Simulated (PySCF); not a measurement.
Run report: C7H10F (charge +1), NMR shielding calculation

System: C7H10F, charge +1.
Method: GIAO wB97X-D/MINI NMR shielding, non-relativistic, gas phase (PySCF 2.14.0).

The geometry comes from this level: GFN2-xTB. It belongs to a series of runs on one base structure; here: wB97X-D/MINI; level_shift 0.3; aux def2-qzvpp-jkfit. Figures and captions count atoms from 1; the log counts them from 0 in places.

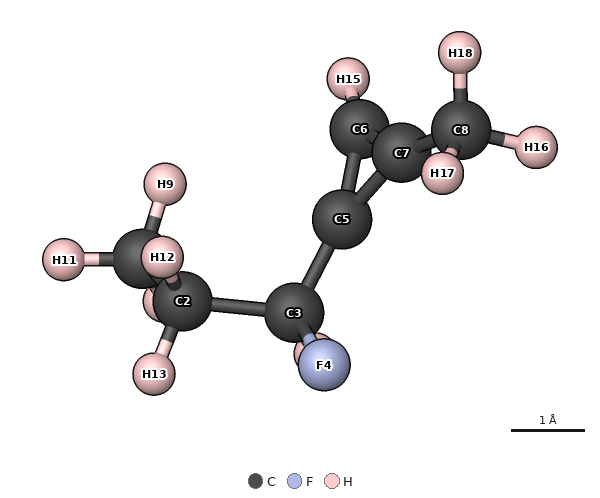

The input geometry (ball-and-stick view, seen at a tilt; atoms are numbered from 1 in the order of the input).

Key numbers:

- outcome: converged
- total energy: −369.084516 hartree
- HOMO: −16.70 eV
- LUMO: −7.86 eV
- isotropic shielding, C: 67.9 to 205.7 ppm
- isotropic shielding, F: 426.7 ppm
- isotropic shielding, H: 19.0 to 29.9 ppm
- hardware: 1 CPU thread, shared host
- wall time: 7.7 s
- peak memory: 0.44 GiB

Remarks:

Settings chosen away from the usual ones: wB97X-D/MINI; level_shift 0.3; aux def2-qzvpp-jkfit.

Input:
```
{"job": {"kind": "nmr", "xc": "wB97X-D", "basis": "MINI", "pop": false, "scf": {"level_shift": 0.3, "aux": "def2-qzvpp-jkfit"}}, "charge": 1, "multiplicity": 1}
C     -2.523370     0.415827    -0.053197
C     -1.669470    -0.840322    -0.045473
C     -0.509456    -0.783440    -1.071686
F      0.088994    -2.011448    -1.165639
C      0.485497     0.198728    -0.692269
C      0.868252     1.485008    -0.377855
C      1.798524     0.471743    -0.265435
C      3.114365    -0.000214     0.036291
H     -1.971160     1.283579     0.298877
H     -2.909224     0.623576    -1.047972
H     -3.371175     0.270059     0.610635
H     -1.258844    -1.027478     0.948064
H     -2.270029    -1.706604    -0.327455
H     -0.916356    -0.542456    -2.067195
H      0.608097     2.516454    -0.295071
H      3.726129     0.106664    -0.867479
H      3.110754    -1.058516     0.297726
H      3.589712     0.605157     0.808718
```

The first line tells a small driver script what to run in PySCF; the rest is the geometry in Å.

Launch command:
```bash
OMP_NUM_THREADS=1 python <driver script> task.json out
```

What the program printed:
```
final grid: 143784 points
cycle   1  E = -368.9231899027  dE =  2.347e+00  |g| = 6.091e-01  |ddm| = 6.325e+00
cycle   2  E = -369.0763477410  dE = -1.532e-01  |g| = 1.497e-01  |ddm| = 1.334e+00
cycle   3  E = -369.0836224320  dE = -7.275e-03  |g| = 3.766e-02  |ddm| = 2.403e-01
cycle   4  E = -369.0843242305  dE = -7.018e-04  |g| = 1.522e-02  |ddm| = 8.916e-02
cycle   5  E = -369.0844694528  dE = -1.452e-04  |g| = 5.669e-03  |ddm| = 3.942e-02
cycle   6  E = -369.0845002906  dE = -3.084e-05  |g| = 2.719e-03  |ddm| = 1.801e-02
cycle   7  E = -369.0845099750  dE = -9.684e-06  |g| = 1.488e-03  |ddm| = 1.016e-02
cycle   8  E = -369.0845138805  dE = -3.906e-06  |g| = 8.362e-04  |ddm| = 6.727e-03
cycle   9  E = -369.0845152400  dE = -1.360e-06  |g| = 4.746e-04  |ddm| = 4.116e-03
cycle  10  E = -369.0845156771  dE = -4.371e-07  |g| = 2.567e-04  |ddm| = 2.389e-03
cycle  11  E = -369.0845158016  dE = -1.245e-07  |g| = 1.366e-04  |ddm| = 1.289e-03
cycle  12  E = -369.0845158352  dE = -3.361e-08  |g| = 6.940e-05  |ddm| = 6.767e-04
cycle  13  E = -369.0845158435  dE = -8.389e-09  |g| = 3.486e-05  |ddm| = 3.375e-04
cycle  14  E = -369.0845158456  dE = -2.072e-09  |g| = 1.708e-05  |ddm| = 1.686e-04
cycle  15  E = -369.0845158461  dE = -4.893e-10  |g| = 8.111e-06  |ddm| = 8.140e-05
level shift removed, Fock matrix diagonalised once more
converged SCF energy = -369.0845158461

GIAO shielding tensors (ppm)
atom      isotropic    diamagn.    paramagn.     s11        s22        s33       span
  0 C      205.715     236.774     -31.059    200.306    205.016    211.823     11.517
  1 C      189.743     231.907     -42.164    168.956    194.145    206.128     37.172
  2 C      150.881     232.890     -82.010    126.829    154.804    171.009     44.181
  3 F      426.696     454.874     -28.177    337.813    451.454    490.822    153.009
  4 C       67.936     240.049    -172.113    -70.083     24.715    249.175    319.258
  5 C       77.019     253.495    -176.475    -26.850     26.983    230.925    257.776
  6 C       71.119     250.749    -179.631    -49.944     19.501    243.798    293.742
  7 C      194.310     241.135     -46.826    170.991    196.719    215.220     44.229
  8 H       29.874      22.580       7.294     23.058     29.801     36.765     13.707
  9 H       29.130      26.827       2.303     23.921     26.620     36.849     12.928
 10 H       28.502      27.480       1.022     22.116     24.838     38.553     16.437
 11 H       28.211      21.642       6.570     21.975     27.852     34.807     12.832
 12 H       27.236      28.209      -0.973     19.688     26.534     35.485     15.797
 13 H       24.575      24.829      -0.253     20.279     23.157     30.289     10.010
 14 H       19.023      24.168      -5.145     18.077     18.513     20.480      2.404
 15 H       26.958      25.057       1.901     22.008     23.099     35.768     13.761
 16 H       25.944      22.373       3.571     19.792     25.734     32.305     12.513
 17 H       26.145      24.401       1.744     20.594     23.915     33.926     13.331
```

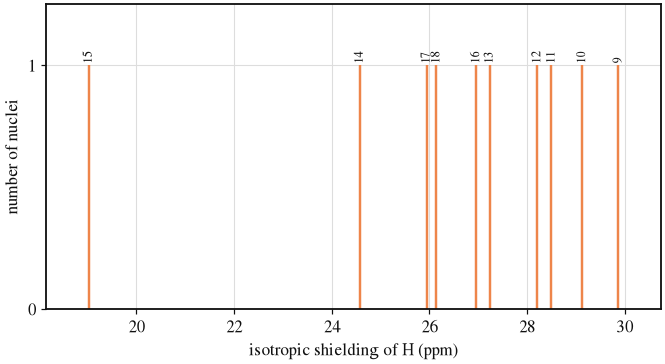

Isotropic shieldings of the hydrogen nuclei in this fixed geometry, labelled by atom number; shielding grows to the right, so chemical shift grows to the left. The least shielded is H15 (19.0 ppm), the most shielded H9 (29.9 ppm).

Hardware: one thread of Arm Neoverse V2. The machine was shared with other jobs.
